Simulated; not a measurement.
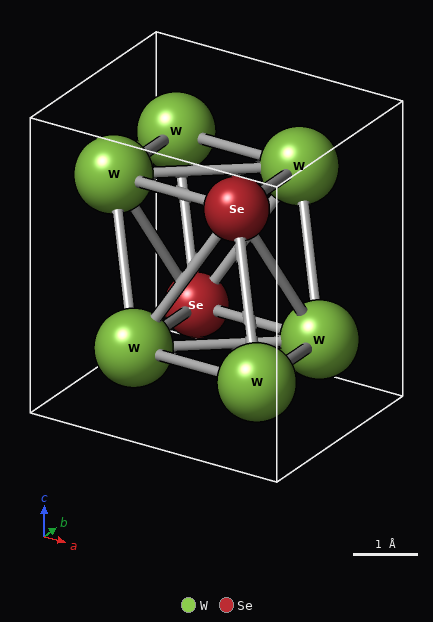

The structure as given in the input (ball-and-stick view of the cell of the calculation, seen slightly off an axis).

Run report: W₃Se, single-point calculation

The run: single-point calculation of W₃Se (8 atoms in the cell). Method and program: DFT PBE, scalar-relativistic, plane waves, PAW, no spin polarisation.

The structure was made by swapping elements on the sites of another compound; it need not be a known phase. It belongs to a series of runs on one base structure; here: Ni3Sn (D0_19) type (P6_3/mmc, No. 194). Figures and captions count atoms from 1; the log counts them from 0 in places.

## Input file
```yaml
crystal:
  lattice:
    - [6.004223675, 0.0, 0.0]
    - [-3.0021118375, 5.1998102326, 0.0]
    - [0.0, 0.0, 4.8193159048]
  atoms:
    - { symbol: W, position: [0.833, 0.666, 0.25] }
    - { symbol: W, position: [0.167, 0.833, 0.75] }
    - { symbol: W, position: [0.334, 0.167, 0.25] }
    - { symbol: W, position: [0.167, 0.334, 0.75] }
    - { symbol: W, position: [0.833, 0.167, 0.25] }
    - { symbol: W, position: [0.666, 0.833, 0.75] }
    - { symbol: Se, position: [0.3333333333, 0.6666666667, 0.25] }
    - { symbol: Se, position: [0.6666666667, 0.3333333333, 0.75] }
basis:
  ecutwfc: 420
kpoints:
  mp_grid: { grid: [6, 6, 4] }
hamiltonian:
  xc: pbe
scf:
  occupations: { method: gaussian, width: 0.1 }
  lower_state_search: "off"
output:
  forces: true
  stress: true
  eigenvalues: true
```

Hardware: 1 thread of Intel Xeon (Sapphire Rapids), 176 GiB of memory available, shared host.

Command:
```bash
dft run input.yaml --threads 1 --pin off --max-ram 2560MiB --backend cpu --events-out ev --progress --plain --runs-dir out
```

## Log
```
Engine: dft, x86_64-unknown-linux-gnu
Pseudopotentials: kind: paw
Pseudopotential: W, paw, valence charge 14, recommended cutoff 420 eV (normal), W.paw
Pseudopotential: Se, paw, valence charge 16, recommended cutoff 420 eV (normal), Se.paw
Functional definition: PBE
  parameter kappa = 0.804
  parameter beta = 0.06672455060314922
  exchange = pbe_x(kappa = kappa, mu = beta*pi^2/3)
  correlation = pbe_c(beta = beta)
Crystal: 8 atoms, lattice volume = 150.463 Å³
Basis set: ecut = 420 eV, 2879 PW (Γ), exchange–correlation on 90×90×72 points (8 copies of the dense FFT grid, shifted against one another)
Bands: 70, of which v1, the nominal top of the filled ones, is band 58 counted from 1 (57 counted from 0)
Symmetry: 24 space group operations
Space group: P63/mmc (ITA 194), of the structure as read, at distance tolerance 5.3e-5 Å
k-points: 21 of 144
Non-local potential: W, projectors of the file, l = 0: 3, l = 1: 2, l = 2: 2, l = 3: 1
Non-local potential: Se, projectors of the file, l = 0: 2, l = 1: 2, l = 2: 3, l = 3: 1
PAW form: soft (Blöchl's): semilocal exchange-correlation on the pseudo side does not see the compensation charge
PAW one-centre angular grid: W, 590 points (default); XC on 64 Gauss nodes
PAW one-centre angular grid: Se, 590 points (default); XC on 64 Gauss nodes
Initial density: superposition of atomic densities (neutral atoms: chi_scale 0, normalization atom), corrected by the library's trained network
Initial wavefunctions: pseudopotential atomic-orbital guess
Functional: x = pbe(κ = 0.804, μ = 0.2195149727645171), c = pbe(β = 0.06672455060314922)
SCF iter   1: F=—  HF=-73238.917499 eV  |F-HF|=—  |Δ(HF+E_count)|=         —  Δρ=8.91e-3  dr2=1.51e-1  ethr=1.77e-3  ⟨swp⟩=5.0  Hψ=5270  notcnv=0
preconditioner: auto → Kerker (q_TF=auto, 2.613 Å⁻¹)  [metal: Δε(μ)=0.037 eV  Ē_g=5.385 eV  σ=0.100 eV  W_gap=0.21  n_scr=46 (ndim 8)  ℏωp=21.0 eV  f_vac=0.000  D(μ)=11.85/eV (n_scr^D=136)]
SCF iter   2: F=—  HF=-73238.894659 eV  |F-HF|=—  |Δ(HF+E_count)|=   2.28e-2  Δρ=4.83e-3  dr2=4.63e-2  ethr=1.30e-4  ⟨swp⟩=1.0  Hψ=1702  notcnv=0
SCF iter   3: F=—  HF=-73238.886090 eV  |F-HF|=—  |Δ(HF+E_count)|=   8.57e-3  Δρ=9.12e-4  dr2=1.94e-3  ethr=3.99e-5  ⟨swp⟩=2.0  Hψ=2507  notcnv=0
SCF iter   4: F=—  HF=-73238.884932 eV  |F-HF|=—  |Δ(HF+E_count)|=   1.16e-3  Δρ=4.60e-4  dr2=1.66e-4  ethr=1.67e-6  ⟨swp⟩=2.0  Hψ=2510  notcnv=0
SCF iter   5: F=—  HF=-73238.884913 eV  |F-HF|=—  |Δ(HF+E_count)|=   1.95e-5  Δρ=5.64e-5  dr2=3.98e-6  ethr=1.43e-7  ⟨swp⟩=2.0  Hψ=2505  notcnv=0
SCF iter   6: F=—  HF=-73238.885065 eV  |F-HF|=—  |Δ(HF+E_count)|=   1.53e-4  Δρ=1.48e-5  dr2=2.79e-7  ethr=3.43e-9  ⟨swp⟩=2.0  Hψ=2523  notcnv=0  defer=3
SCF iter   7: F=-73238.885065 eV  HF=-73238.885065 eV  |F-HF|=1.89e-10  |Δ(HF+E_count)|=   3.38e-8  Δρ=2.22e-6  dr2=5.71e-9  ethr=8.62e-11  ⟨swp⟩=9.0  Hψ=5917  notcnv=0
SCF 1 converged in 7 iterations: F = -73238.885065 eV  dr2 = 5.71e-9
  greatest PAW one-centre occupation: 1.000 electrons in one spin orbital (limit 2), on the Se atom at site 7 (counted from 0), in its partial waves of l = 2
SCF converged after 7 iterations
Free energy (F): -73238.885065 eV
Harris-Foulkes:  -73238.885065 eV  (|F-HF|=1.89e-10)
Internal energy: -73238.823086 eV  (E = F + TS)
E sigma→0 (E₀):  -73238.854076 eV
Entropy (-TS):   -0.061979 eV (-7.747 meV/atom)
Fermi energy:    17.562298 eV
--- Per-component energies (eV) ---
  E_band       = -1429.461402
  E_kinetic    = 2896.443951
  E_local      = -8362.018895  (includes V_loc(G=0)·N_el)
  E_nonlocal   = -1175.017041
  E_hartree    = 3567.778165
  E_xc         = -1792.579151
  E_vxc        = -1606.403772  (∫ρ·V_xc dr)
  E_paw        = -55200.202013  (= ΣΔE_a)
  E_vpaw       = -318.021896  (= ΣTr[D̂ρ^β])
  E_aug_tail   = -0.001515  (compensation charges beyond the density's cutoff)
  E_ewald      = -13173.226587
  E_smearing   = -0.061979  (= −TS)
  E_closure    = -0.000000  (closes the sum)
  Σ components = -73238.885065   (vs F -73238.885065, Δ=0.00e0)
--- Forces (eV/Å), atoms counted from 1 ---
  atom   1  W      0.00000000     1.29185020     0.00000000
  atom   2  W     -1.11877509     0.64592510     0.00000000
  atom   3  W     -1.11877509    -0.64592510     0.00000000
  atom   4  W      0.00000000    -1.29185020     0.00000000
  atom   5  W      1.11877509    -0.64592510     0.00000000
  atom   6  W      1.11877509     0.64592510     0.00000000
  atom   7  Se    -0.00000000     0.00000000     0.00000000
  atom   8  Se     0.00000000    -0.00000000     0.00000000
  max |Σ_I F_I| component: 4.46e-16 eV/Å
--- Stress (GPa, compression-positive) ---
      -22.857796      -0.000000       0.000000
        0.000000     -22.857796       0.000000
        0.000000       0.000000     -19.455707
  P = ⅓ Tr σ = -21.7238 GPa (-217.238 kbar)
--- Band table (eV; the first three rows and the last of 21) ---
  k-point 0: bands = ["-56.8037", "-56.7672", "-56.7672", "-56.7633", "-56.7473", "-56.7473", "-31.8980", "-31.8980", "-31.8980", "-31.8980", "-31.8917", "-31.8917", "-31.8916", "-31.8916", "-31.8876", "-31.8876", "-21.2736", "-21.2267", "-21.1570", "-21.1229", "-21.1229", "-21.0813", "-21.0813", "-21.0449", "-21.0449", "-20.9588", "-20.8048", "-20.8048", "-20.7809", "-20.7476", "-20.7476", "-20.7420", "-20.7420", "-20.7306", "2.4215", "3.0372", "11.3681", "11.7476", "11.7476", "11.7633", "11.9102", "11.9102", "12.5239", "12.8840", "13.9112", "13.9112", "14.4570", "14.6246", "14.6246", "14.9748", "15.2585", "15.2585", "16.2759", "16.5040", "16.5040", "16.8689", "17.1916", "17.5514", "17.5514", "18.4220", "18.4220", "18.9028", "18.9028", "18.9853", "18.9853", "19.1296", "19.1327", "19.1327", "19.9412", "20.5754"]
  k-point 1: bands = ["-56.7978", "-56.7692", "-56.7643", "-56.7643", "-56.7502", "-56.7502", "-31.8980", "-31.8980", "-31.8980", "-31.8980", "-31.8917", "-31.8917", "-31.8916", "-31.8916", "-31.8876", "-31.8876", "-21.2674", "-21.2368", "-21.1878", "-21.1878", "-21.1296", "-21.1296", "-21.0933", "-20.9354", "-20.9354", "-20.9331", "-20.8073", "-20.8001", "-20.8001", "-20.7945", "-20.7494", "-20.7494", "-20.7397", "-20.7397", "2.5749", "2.9988", "10.6612", "11.1200", "11.8799", "11.8799", "12.3646", "12.3646", "12.9760", "13.5216", "13.5216", "14.0392", "14.1208", "14.1208", "14.8461", "14.9418", "15.6954", "15.6954", "16.0361", "16.0361", "16.7438", "16.7580", "16.9001", "17.9261", "17.9261", "17.9731", "17.9731", "17.9993", "18.6049", "18.6049", "18.6182", "18.6182", "19.9248", "19.9248", "20.0369", "20.3280"]
  k-point 2: bands = ["-56.7835", "-56.7835", "-56.7572", "-56.7572", "-56.7572", "-56.7572", "-31.8980", "-31.8980", "-31.8980", "-31.8980", "-31.8916", "-31.8916", "-31.8916", "-31.8916", "-31.8876", "-31.8876", "-21.2528", "-21.2528", "-21.1942", "-21.1942", "-21.1942", "-21.1942", "-20.9453", "-20.9453", "-20.8706", "-20.8706", "-20.8270", "-20.8270", "-20.8270", "-20.8270", "-20.7490", "-20.7490", "-20.7490", "-20.7490", "2.8475", "2.8475", "10.4239", "10.4239", "12.3824", "12.3824", "12.3824", "12.3824", "13.7133", "13.7133", "13.7133", "13.7133", "14.1477", "14.1477", "15.0183", "15.0183", "15.3629", "15.3629", "15.3629", "15.3629", "16.4390", "16.4390", "17.7636", "17.7636", "17.7636", "17.7636", "18.1241", "18.1241", "18.8494", "18.8494", "19.1868", "19.1868", "19.1868", "19.1868", "20.5642", "20.5642"]
  k-point 20: bands = ["-56.7710", "-56.7710", "-56.7698", "-56.7698", "-56.7572", "-56.7572", "-31.8980", "-31.8980", "-31.8980", "-31.8980", "-31.8916", "-31.8916", "-31.8916", "-31.8916", "-31.8877", "-31.8877", "-21.1693", "-21.1693", "-21.1414", "-21.1414", "-21.1011", "-21.1011", "-20.9735", "-20.9735", "-20.9625", "-20.9625", "-20.8631", "-20.8631", "-20.8519", "-20.8519", "-20.7858", "-20.7858", "-20.7711", "-20.7711", "3.0103", "3.0103", "10.2016", "10.2016", "11.2328", "11.2328", "12.2753", "12.2753", "13.4862", "13.4862", "14.6180", "14.6180", "14.9986", "14.9986", "15.2927", "15.2927", "16.2516", "16.2516", "16.4820", "16.4820", "16.7019", "16.7019", "17.4523", "17.4523", "17.8472", "17.8472", "17.9548", "17.9548", "18.2046", "18.2046", "19.0384", "19.0384", "19.1464", "19.1464", "19.2578", "19.2578"]
```

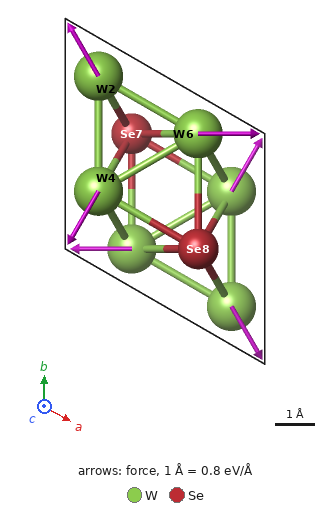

Forces on the atoms as pink arrows (ball-and-stick view of the cell of the calculation, along the c axis; atoms are numbered from 1 in the order of the input). The largest act on all 6 W atoms (1.29 eV/Å). The geometry is not a stationary point of this energy.

## Results in brief

```json
{"quantity": "outcome", "value": "converged"}
{"quantity": "space group (tolerance 0.01 Å)", "value": "P6₃/mmc (194)"}
{"quantity": "electrons treated", "value": "116"}
{"quantity": "free energy", "value": "−73238.8851 eV"}
{"quantity": "Fermi energy", "value": "17.562 eV"}
{"quantity": "gap on the k-point mesh", "value": "none (metallic)"}
{"quantity": "pressure", "value": "−21.72 GPa"}
{"quantity": "largest force (length of the vector)", "value": "1.292 eV/Å"}
{"quantity": "wall time", "value": "9.4 s"}
{"quantity": "peak memory", "value": "0.55 GiB"}
```

## Notes

Spin–orbit coupling is left out, which matters for W. The cell is under a tension of 22 GPa at this level, so it is not at its equilibrium volume.
